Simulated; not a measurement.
# Scatterers in a linear Hg chain

Which defect blocks the current most, and in which spin?

Program: an electronic-structure code. Level of theory: DFT PBE, plane waves, PAW; relaxation of a chain's period, in the first sound run; inputs show where later runs differ. Results are calculated unless marked as measured.

**1. Starting point**

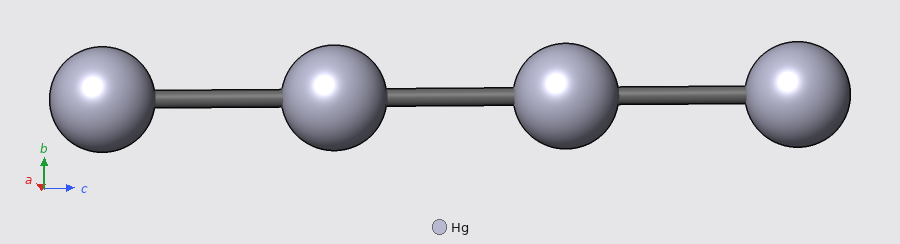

Start, viewed from the side, with the c axis across the page; mercury light grey. 1×1×3 cells are drawn. Some periodic images of atoms are drawn too.

The cell holds 1 atom: 1 Hg. Its edges and angles: a = 7.500 Å, b = 7.500 Å, c = 2.455 Å, α = 90.0°, β = 90.0°, γ = 90.0°. Vacuum lies along a and b. The structure's axis is c.

**2. Relaxation of atoms and period**

Band widths follow the bond lengths, so the chain is relaxed first. The atoms and the third cell vector are free; the box across stays fixed as vacuum. Moments are seeded so that a magnetic state can form if it lies lower. A Fermi-Dirac smearing is set since the result may be a metal. The pressure printed is a third of the stress's trace over the whole box, vacuum included; only the stress along the axis is relaxed.

File input.yaml:

```yaml
crystal:
  lattice:
    - [7.5, 0.0, 0.0]
    - [0.0, 7.5, 0.0]
    - [0.0, 0.0, 2.4552]
  atoms:
    - { symbol: Hg, position: [0.5, 0.5, 0.0], spin: 0.5 }
magnetization:
  spin_polarized: true
kpoints:
  mp_grid: { grid: [1, 1, 33] }
scf:
  occupations: { method: fermi_dirac, width: 0.05 }
hamiltonian:
  xc: pbe
relax:
  cell: { fix: [a, b, alpha, beta, gamma] }
  max_steps: 60
```

The run is started by

```sh
dft run input.yaml --threads 4 --pin off --max-ram 8192MiB --backend cpu --events-out ev --progress --plain --runs-dir out
```

Numbers of over 12 decimals in the logs are rounded to 6 here.

Output:

```text
Engine: dft, x86_64-unknown-linux-gnu
Pseudopotentials: kind: paw
Pseudopotential: Hg, paw, valence charge 20, recommended cutoff 420 eV (normal), Hg.paw
Functional definition: PBE
  parameter kappa = 0.804
  parameter beta = 0.066725
  exchange = pbe_x(kappa = kappa, mu = beta*pi^2/3)
  correlation = pbe_c(beta = beta)
Crystal: 1 atoms, lattice volume = 138.105 Å³
Basis set: ecut = 420 eV, 2681 PW (Γ), exchange–correlation on 108×108×36 points (8 copies of the dense FFT grid, shifted against one another)
Bands: 15, of which v1, the nominal top of the filled ones, is band 10 counted from 1 (9 counted from 0)
Symmetry: 16 space group operations
Space group: P4/mmm (ITA 123), of the structure as read, at distance tolerance 5.2e-5 Å
Magnetic group: BNS 123.339 (UNI 999), of the structure as read, at distance tolerance 5.2e-5 Å
k-points: 17 of 33
Non-local potential: Hg, projectors of the file, l = 0: 3, l = 1: 2, l = 2: 2, l = 3: 1
PAW form: soft (Blöchl's): semilocal exchange-correlation on the pseudo side does not see the compensation charge
PAW one-centre angular grid: Hg, 590 points (default); XC on 64 Gauss nodes
Initial density: superposition of atomic densities (neutral atoms: chi_scale 0, normalization atom)
Starting moments: Σ|m| = 0.5 μB on 1 of 1 site
Initial wavefunctions: pseudopotential atomic-orbital guess
Functional: x = pbe(κ = 0.804, μ = 0.219515), c = pbe(β = 0.066725)
iter 1 solved again at ethr=6.18e-4 eV; its pass at ethr=3.10e-3 eV (dr2=1.24e-1 eV) is discarded
SCF iter   1: F=—  HF=-13812.595797 eV  |F-HF|=—  |Δ(HF+E_count)|=         —  Δρ=1.46e-2 (↑1.46e-2 ↓8.35e-3)  dr2=1.28e-1  dr2_m=1.45e-1  M=0.061 μB ∫|m|=0.061 μB  β_m=0.30  ethr=6.18e-4  ⟨swp⟩=1.0  Hψ=3574  notcnv=0
preconditioner: auto → LDOS  [metal: Δε(μ)=0.043 eV  Ē_g=11.232 eV  σ=0.050 eV  W_gap=0.21  n_scr=20 (ndim 8)  ℏωp=10.9 eV  f_vac=0.724  D(μ)=1.50/eV (n_scr^D=8)]
spin=Collinear: LDOS preconditioning applied to the charge; magnetization (m = ρ↑ − ρ↓) channel mixes plain (no charge-response kernel on spin).
SCF iter   2: F=—  HF=-13812.588179 eV  |F-HF|=—  |Δ(HF+E_count)|=   7.62e-3  Δρ=9.18e-3 (↑9.18e-3 ↓7.10e-3)  dr2=3.24e-2  dr2_m=7.42e-2  M=0.053 μB ∫|m|=0.053 μB  β_m=0.30  ethr=6.18e-4  ⟨swp⟩=2.6  Hψ=831  notcnv=0
SCF iter   3: F=—  HF=-13812.592867 eV  |F-HF|=—  |Δ(HF+E_count)|=   4.69e-3  Δρ=5.83e-3 (↑5.43e-3 ↓5.83e-3)  dr2=5.18e-3  dr2_m=3.78e-2  M=0.047 μB ∫|m|=0.047 μB  β_m=0.30  ethr=1.62e-4  ⟨swp⟩=2.4  Hψ=981  notcnv=0  defer=9
SCF iter   4: F=—  HF=-13812.597776 eV  |F-HF|=—  |Δ(HF+E_count)|=   4.91e-3  Δρ=3.95e-3 (↑3.95e-3 ↓3.88e-3)  dr2=2.24e-4  dr2_m=1.93e-2  M=0.041 μB ∫|m|=0.041 μB  β_m=0.30  ethr=2.59e-5  ⟨swp⟩=2.8  Hψ=983  notcnv=0  defer=16
SCF iter   5: F=—  HF=-13812.600120 eV  |F-HF|=—  |Δ(HF+E_count)|=   2.34e-3  Δρ=2.80e-3 (↑2.79e-3 ↓2.80e-3)  dr2=1.04e-4  dr2_m=9.86e-3  M=0.037 μB ∫|m|=0.037 μB  β_m=0.30  ethr=1.12e-6  ⟨swp⟩=2.1  Hψ=796  notcnv=0  defer=16
SCF iter   6: F=—  HF=-13812.601417 eV  |F-HF|=—  |Δ(HF+E_count)|=   1.30e-3  Δρ=2.00e-3 (↑2.00e-3 ↓1.99e-3)  dr2=6.41e-6  dr2_m=5.04e-3  M=0.033 μB ∫|m|=0.034 μB  β_m=0.30  ethr=5.21e-7  ⟨swp⟩=2.0  Hψ=848  notcnv=0  defer=16
SCF iter   7: F=—  HF=-13812.601978 eV  |F-HF|=—  |Δ(HF+E_count)|=   5.61e-4  Δρ=1.43e-3 (↑1.42e-3 ↓1.43e-3)  dr2=2.15e-6  dr2_m=2.58e-3  M=0.031 μB ∫|m|=0.031 μB  β_m=0.30  ethr=3.20e-8  ⟨swp⟩=2.5  Hψ=779  notcnv=0  defer=16
Mixer restart at iter 7: flushing history
spin-set hold released at iteration 7 (site moments contracting): the magnetisation degrees of freedom join the quasi-Newton model from the next iteration; the mixer history was flushed
SCF iter   8: F=—  HF=-13812.602267 eV  |F-HF|=—  |Δ(HF+E_count)|=   2.89e-4  Δρ=1.02e-3 (↑1.02e-3 ↓1.02e-3)  dr2=1.26e-6  dr2_m=1.32e-3  M=0.028 μB ∫|m|=0.028 μB  β_m=0.65  ethr=1.08e-8  ⟨swp⟩=2.1  Hψ=746  notcnv=0  defer=16
SCF iter   9: F=—  HF=-13812.602588 eV  |F-HF|=—  |Δ(HF+E_count)|=   3.21e-4  Δρ=3.09e-5 (↑2.92e-5 ↓3.09e-5)  dr2=1.30e-7  dr2_m=1.13e-6  M=0.019 μB ∫|m|=0.021 μB  β_m=0.82  ethr=6.29e-9  ⟨swp⟩=3.1  Hψ=1028  notcnv=0  defer=16
SCF iter  10: F=—  HF=-13812.602546 eV  |F-HF|=—  |Δ(HF+E_count)|=   4.22e-5  Δρ=2.72e-5 (↑2.44e-5 ↓2.72e-5)  dr2=4.89e-8  dr2_m=8.34e-7  M=0.016 μB ∫|m|=0.017 μB  β_m=0.91  ethr=5.00e-10  ⟨swp⟩=5.0  Hψ=1686  notcnv=0
SCF iter  11: F=—  HF=-13812.602558 eV  |F-HF|=—  |Δ(HF+E_count)|=   1.23e-5  Δρ=2.09e-5 (↑2.09e-5 ↓1.62e-5)  dr2=2.86e-7  dr2_m=3.75e-7  M=0.010 μB ∫|m|=0.011 μB  β_m=0.96  ethr=2.45e-10  ⟨swp⟩=5.3  Hψ=1767  notcnv=0
SCF iter  12: F=—  HF=-13812.602567 eV  |F-HF|=—  |Δ(HF+E_count)|=   8.75e-6  Δρ=5.92e-6 (↑3.38e-6 ↓5.92e-6)  dr2=8.51e-8  dr2_m=1.09e-8  M=0.001 μB ∫|m|=0.001 μB  β_m=0.98  ethr=2.45e-10  ⟨swp⟩=2.1  Hψ=1996  notcnv=0
SCF iter  13: F=—  HF=-13812.602567 eV  |F-HF|=—  |Δ(HF+E_count)|=   4.40e-8  Δρ=1.30e-6 (↑1.30e-6 ↓8.91e-7)  dr2=5.45e-9  dr2_m=8.11e-10  M=0.000 μB ∫|m|=0.000 μB  β_m=0.99  ethr=2.45e-10  ⟨swp⟩=4.1  Hψ=1480  notcnv=0
SCF iter  14: F=—  HF=-13812.602567 eV  |F-HF|=—  |Δ(HF+E_count)|=   1.36e-8  Δρ=4.03e-7 (↑4.03e-7 ↓2.82e-7)  dr2=6.07e-10  dr2_m=6.80e-11  M=0.000 μB ∫|m|=0.000 μB  β_m=0.99  ethr=2.73e-11  ⟨swp⟩=3.6  Hψ=1220  notcnv=0
SCF iter  15: F=-13812.602567 eV  HF=-13812.602567 eV  |F-HF|=0.00e0  |Δ(HF+E_count)|=   1.77e-9  Δρ=4.93e-8 (↑4.93e-8 ↓3.99e-8)  dr2=5.42e-12  dr2_m=9.30e-13  M=0.000 μB ∫|m|=0.000 μB  ethr=3.04e-12  ⟨swp⟩=3.1  Hψ=1203  notcnv=0
WARN: the starting moments were not kept: the SCF closed with an absolute magnetisation of 1.7e-5 μB, where they sum to 0.5 μB in size (1 site). That is at most 0.1 of that sum. Measured as dr2_m measures the in/out step, that magnetisation stands 1.4e-11 eV from none, at or under the dr2_threshold of 1.0e-7 eV: it is no larger than a step whose dr2_m would equal this threshold. The system may hold no moment; this SC [...]
SCF 1 converged in 15 iterations: F = -13812.602567 eV  dr2 = 5.42e-12
  greatest PAW one-centre occupation: 1.000 electrons in one spin orbital (limit 2), on the Hg atom at site 0 (counted from 0), in its partial waves of l = 0
relax step   1: F+E_penalty+E_count = -13812.60256729 eV  Δ(F+E_penalty+E_count) = +0.000e0 eV  max|allowed force component| = 0.000e0 eV/Å  Δτ_max = 0.0000 Å  P = +3.180 GPa  Ω = 138.105 Å³  fix = [a, b, alpha, beta, gamma]  reactions: a -0.022, b -0.022 GPa  (15 SCF iters, dr2 threshold 1.00e-7 eV, accepted)
Crystal: 1 atoms, lattice volume = 144.838 Å³
[...]
relax step  14: F+E_penalty+E_count = -13813.33089277 eV  Δ(F+E_penalty+E_count) = -2.098e-3 eV  max|allowed force component| = 0.000e0 eV/Å  Δτ_max = 0.0000 Å  P = -0.040 GPa  Ω = 192.842 Å³  fix = [a, b, alpha, beta, gamma]  reactions: a -0.090, b -0.090 GPa  stress off target by 6.13e-2 GPa on what of the cell is left free  SCF on the basis re-selected at this cell (its energy is not comparable with the rows above)  (13 SCF iters)
relax step  15: F+E_penalty+E_count = -13813.33148760 eV  Δ(F+E_penalty+E_count) = -5.948e-4 eV  max|allowed force component| = 0.000e0 eV/Å  Δτ_max = 0.0000 Å  P = -0.048 GPa  Ω = 195.180 Å³  energy of the carried Pulay correction = -9.508e-5 eV  fix = [a, b, alpha, beta, gamma]  reactions: a -0.089, b -0.089 GPa  (6 SCF iters, dr2 threshold 9.40e-9 eV, accepted)
relax step  16: F+E_penalty+E_count = -13813.33174074 eV  Δ(F+E_penalty+E_count) = -2.531e-4 eV  max|allowed force component| = 0.000e0 eV/Å  Δτ_max = 0.0000 Å  P = -0.057 GPa  Ω = 198.129 Å³  energy of the carried Pulay correction = -2.125e-4 eV  fix = [a, b, alpha, beta, gamma]  reactions: a -0.088, b -0.088 GPa  (6 SCF iters, accepted)
relax step  17: F+E_penalty+E_count = -13813.33173029 eV  Δ(F+E_penalty+E_count) = +1.045e-5 eV  max|allowed force component| = 0.000e0 eV/Å  Δτ_max = 0.0000 Å  P = -0.058 GPa  Ω = 198.924 Å³  energy of the carried Pulay correction = -2.436e-4 eV  fix = [a, b, alpha, beta, gamma]  reactions: a -0.088, b -0.088 GPa  (6 SCF iters, accepted)
iter 1 solved again at ethr=1.82e-8 eV; its pass at ethr=3.10e-3 eV (dr2=3.64e-6 eV) is discarded
SCF iter   1: F=—  HF=-13813.329487 eV  |F-HF|=—  |Δ(HF+E_count)|=         —  Δρ=6.09e-5 (↑6.09e-5 ↓6.09e-5)  dr2=1.37e-6  dr2_m=1.92e-13  M=0.000 μB ∫|m|=0.000 μB  β_m=0.30  ethr=1.82e-8  ⟨swp⟩=4.0  Hψ=4144  notcnv=0
preconditioner: auto → none  [insulator: Δε(μ)=3.196 eV  Ē_g=9.738 eV  σ=0.050 eV  W_gap=1.00  n_scr=14 (ndim 8)  ℏωp=9.1 eV  f_vac=0.733  D(μ)=0.00/eV (n_scr^D=0)  ε∞_Penn≈1.9]
SCF iter   2: F=—  HF=-13813.330629 eV  |F-HF|=—  |Δ(HF+E_count)|=   1.14e-3  Δρ=4.24e-5 (↑4.24e-5 ↓4.24e-5)  dr2=4.79e-7  dr2_m=8.89e-14  M=0.000 μB ∫|m|=0.000 μB  β_m=0.48  ethr=6.84e-9  ⟨swp⟩=2.0  Hψ=842  notcnv=0
SCF iter   3: F=—  HF=-13813.331732 eV  |F-HF|=—  |Δ(HF+E_count)|=   1.10e-3  Δρ=1.22e-5 (↑1.22e-5 ↓1.22e-5)  dr2=7.97e-8  dr2_m=1.45e-14  M=0.000 μB ∫|m|=0.000 μB  β_m=0.64  ethr=2.40e-9  ⟨swp⟩=3.0  Hψ=912  notcnv=0
SCF iter   4: F=—  HF=-13813.331833 eV  |F-HF|=—  |Δ(HF+E_count)|=   1.01e-4  Δρ=3.42e-6 (↑3.42e-6 ↓3.42e-6)  dr2=2.85e-8  dr2_m=9.35e-16  M=0.000 μB ∫|m|=0.000 μB  β_m=0.82  ethr=3.98e-10  ⟨swp⟩=3.0  Hψ=912  notcnv=0
SCF iter   5: F=—  HF=-13813.331864 eV  |F-HF|=—  |Δ(HF+E_count)|=   3.04e-5  Δρ=4.53e-7 (↑4.53e-7 ↓4.53e-7)  dr2=4.05e-9  dr2_m=3.39e-17  M=0.000 μB ∫|m|=0.000 μB  β_m=0.79  ethr=1.43e-10  ⟨swp⟩=3.0  Hψ=912  notcnv=0
SCF iter   6: F=—  HF=-13813.331864 eV  |F-HF|=—  |Δ(HF+E_count)|=   1.34e-7  Δρ=1.02e-7 (↑1.02e-7 ↓1.02e-7)  dr2=2.12e-10  dr2_m=5.46e-18  M=0.000 μB ∫|m|=0.000 μB  β_m=0.89  ethr=2.02e-11  ⟨swp⟩=2.0  Hψ=672  notcnv=0
SCF iter   7: F=—  HF=-13813.331945 eV  |F-HF|=—  |Δ(HF+E_count)|=   8.10e-5  Δρ=3.60e-7 (↑3.60e-7 ↓3.60e-7)  dr2=2.92e-9  dr2_m=1.77e-19  M=0.000 μB ∫|m|=0.000 μB  β_m=0.89  ethr=1.06e-12  ⟨swp⟩=4.0  Hψ=986  notcnv=0
SCF iter   8: F=—  HF=-13813.331945 eV  |F-HF|=—  |Δ(HF+E_count)|=  2.76e-10  Δρ=3.46e-7 (↑3.46e-7 ↓3.46e-7)  dr2=2.68e-9  dr2_m=1.90e-19  M=0.000 μB ∫|m|=0.000 μB  β_m=0.94  ethr=1.06e-12  ⟨swp⟩=1.7  Hψ=534  notcnv=0
SCF iter   9: F=—  HF=-13813.331945 eV  |F-HF|=—  |Δ(HF+E_count)|=  9.66e-10  Δρ=2.61e-7 (↑2.61e-7 ↓2.61e-7)  dr2=1.50e-9  dr2_m=1.59e-19  M=0.000 μB ∫|m|=0.000 μB  β_m=0.97  ethr=1.06e-12  ⟨swp⟩=2.3  Hψ=702  notcnv=0
SCF iter  10: F=—  HF=-13813.331945 eV  |F-HF|=—  |Δ(HF+E_count)|=  7.77e-10  Δρ=2.22e-7 (↑2.22e-7 ↓2.22e-7)  dr2=1.13e-9  dr2_m=5.35e-20  M=0.000 μB ∫|m|=0.000 μB  β_m=0.99  ethr=1.06e-12  ⟨swp⟩=2.0  Hψ=544  notcnv=0
SCF iter  11: F=—  HF=-13813.331945 eV  |F-HF|=—  |Δ(HF+E_count)|=   1.00e-9  Δρ=6.54e-8 (↑6.54e-8 ↓6.54e-8)  dr2=9.80e-11  dr2_m=1.58e-21  M=0.000 μB ∫|m|=0.000 μB  β_m=0.99  ethr=1.06e-12  ⟨swp⟩=2.0  Hψ=714  notcnv=0
SCF iter  12: F=-13813.331945 eV  HF=-13813.331945 eV  |F-HF|=1.82e-12  |Δ(HF+E_count)|=  9.64e-11  Δρ=1.19e-8 (↑1.19e-8 ↓1.19e-8)  dr2=3.17e-12  dr2_m=1.43e-22  M=0.000 μB ∫|m|=0.000 μB  ethr=1.00e-12  ⟨swp⟩=4.0  Hψ=2052  notcnv=0
the starting moments were not kept: the SCF closed with an absolute magnetisation of 3.3e-12 μB, where they sum to 0.5 μB in size (1 site). That is at most 0.1 of that sum. Measured as dr2_m measures the in/out step, that magnetisation stands 0 eV from none, at or under the dr2_threshold of 1.0e-11 eV: it is no larger than a step whose dr2_m would equal this threshold.
SCF 18 converged in 12 iterations: F = -13813.331945 eV  dr2 = 3.17e-12
relax step  18: F+E_penalty+E_count = -13813.33194507 eV  Δ(F+E_penalty+E_count) = -2.148e-4 eV  max|allowed force component| = 0.000e0 eV/Å  Δτ_max = 0.0000 Å  P = -0.059 GPa  Ω = 198.924 Å³  fix = [a, b, alpha, beta, gamma]  reactions: a -0.089, b -0.089 GPa  stress off target by 7.91e-4 GPa on what of the cell is left free  SCF on the basis re-selected at this cell (its energy is not comparable with the rows above)  (12 SCF iters)
basis re-selected at this cell: Δ(F+E_penalty+E_count) = -2.148e-4 eV, ΔP = -0.001 GPa vs the last step (what re-selecting the basis moved, of the pressure what is left beyond the Pulay correction that the steps carried, after the strain that the cell walked since its last selection, with what the two solves' SCF thresholds leave and, on support functions, any second-order correction that the steps lacked; it is no measure of the basis error at this ecutwfc). This SCF's stress stands 7.91e-4 GPa from its target on what of the cell is left free (relax.cell.stress_tol is 5.00e-2 GPa) and its largest allowed force component is 0.00e0 eV/Å (relax.f_tol is 1.00e-2 eV/Å): [rest of the remark cut]
SCF converged after 12 iterations
Magnetization: 0.0000 μB (10.0000 up, 10.0000 down)
Absolute magnetization: 0.0000 μB (∫|ρ↑−ρ↓|, with the PAW one-centre terms)
Spin contamination: 0.0000 ħ² per cell (⟨S²⟩ above its minimum at these occupations)
Per-site moments (μB) at R_I (Å): [(-5.74553031223387e-13, 1.458775)]
Free energy (F): -13813.331945 eV
Harris-Foulkes:  -13813.331945 eV  (|F-HF|=1.82e-12)
Internal energy: -13813.331945 eV  (E = F + TS)
E sigma→0 (E₀):  -13813.331945 eV
Fermi energy:    -1.770724 eV
--- Per-component energies (eV) ---
  E_band       = -703.959911
  E_kinetic    = 605.384738
  E_local      = -5778.315316  (includes V_loc(G=0)·N_el)
  E_nonlocal   = 73.145981
  E_hartree    = 2551.592903
  E_xc         = -219.689040
  E_vxc        = -260.956048  (∫ρ·V_xc dr)
  E_paw        = -9946.596143  (= ΣΔE_a)
  E_vpaw       = -446.405848  (= ΣTr[D̂ρ^β])
  E_aug_tail   = 0.000928  (compensation charges beyond the density's cutoff)
  E_ewald      = -1098.855996
  E_smearing   = -0.000000  (= −TS)
  E_closure    = 0.000000  (closes the sum)
  Σ components = -13813.331945   (vs F -13813.331945, Δ=0.00e0)
--- Forces (eV/Å), atoms counted from 1 ---
  atom   1  Hg     0.00000000     0.00000000     0.00000000
  max |Σ_I F_I| component: 5.05e-29 eV/Å
--- Stress (GPa, compression-positive) ---
       -0.088758       0.000000       0.000000
        0.000000      -0.088758       0.000000
        0.000000       0.000000      -0.000791
  P = ⅓ Tr σ = -0.0594 GPa (-0.594 kbar)
--- Relaxed structure (15 steps of the walk, 15 accepted, 3 SCFs on fresh bases) ---
  F+E_penalty+E_count = -13813.33194507 eV   max|allowed force component| = 0.000e0 eV/Å   (the final SCF, on the basis selected at the relaxed cell)
  cell:  # Å, volume = 198.9238 Å³
    - [7.5, 0.0, 0.0]
    - [0.0, 7.5, 0.0]
    - [0.0, 0.0, 3.536424]
  atoms:
    - { symbol: Hg, position: [0.5, 0.5, 0.0] }
```

The job ended after 14 s (4 threads of AMD EPYC 9R14 (Zen 4), shared host; peak memory 0.5 GiB; 48 s of CPU time).

The steps of the relaxation:

```tsv
step	energy less that of the first step (eV)	largest force component (eV/Å)	pressure (GPa)	volume (Å³)
1	0.0000	0.0000	3.18	138.10
2	-0.2904	0.0000	1.63	144.84
3	-0.4598	0.0000	1.02	151.57
4	-0.5712	0.0000	0.60	158.48
5	-0.6316	0.0000	0.19	165.38
6	-0.6432	0.0000	-0.12	170.24
7	-0.6433	0.0000	-0.10	169.94
8*	-0.6770	0.0000	0.23	169.94
9	-0.6979	0.0000	0.13	174.58
10	-0.7160	0.0000	0.04	181.32
11	-0.7247	0.0000	-0.02	188.22
12	-0.7262	0.0000	-0.06	192.37
13	-0.7262	0.0000	-0.06	192.84
14*	-0.7283	0.0000	-0.04	192.84
15	-0.7289	0.0000	-0.05	195.18
16	-0.7292	0.0000	-0.06	198.13
17	-0.7292	0.0000	-0.06	198.92
18*	-0.7294	0.0000	-0.06	198.92
```

Relaxation steps marked * repeat the geometry before them on a plane-wave basis chosen anew for their cell, so energy and pressure can jump there.

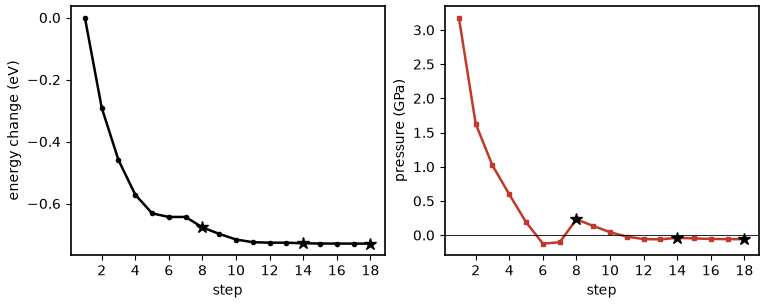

Energy and pressure along the relaxation. Stars mark steps on a basis chosen anew.

```tsv
cell as run	before	after	change
c (Å)	2.455	3.536	+44.0 %
```

Final coordinates:

```xyz
1
Lattice="7.5000 0.0000 0.0000 0.0000 7.5000 0.0000 0.0000 0.0000 3.5364" Properties=species:S:1:pos:R:3
Hg    3.7500    3.7500    0.0000
```

Numbers from this step:

- cell length along the wire: 3.536 Å

The cell's length comes to 3.536 Å with no moment. That is +44 % against the start, more than a small adjustment.

The cell grew by 44.0 % in its periodic edges.

(Continued in part 2 of 3.)

[Logs are printed without paths, hosts, clocks, repeated set-up lines and the standing remarks that a program may print on its own settings, such as how far it seeks lower states.]

[Hosts, paths, dates, database ids (printed as entryN), source tags and the programs' standing remarks are cut or masked in the printed files.]
